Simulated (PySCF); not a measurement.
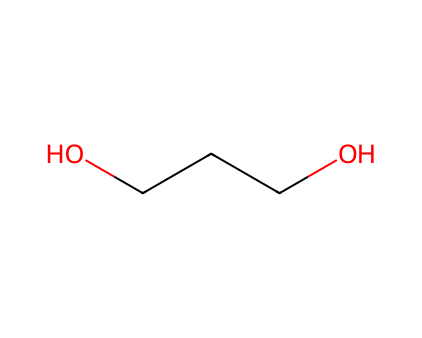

Figure made from data computed with PySCF.

A structural formula.

Transcribe the drawing into SMILES.

Answer. OCCCO

What is the molecular formula?

Answer. C3H8O2.

An optimisation with PBE0-D3(BJ)/def2-SVP gave a structure of which point group?

Answer. C1. Other conformers may differ.

Run time: the PBE0-D3(BJ)/def2-SVP geometry optimisation behind this (13 atoms in its input) took 19 s of wall time on one thread (processor not recorded).
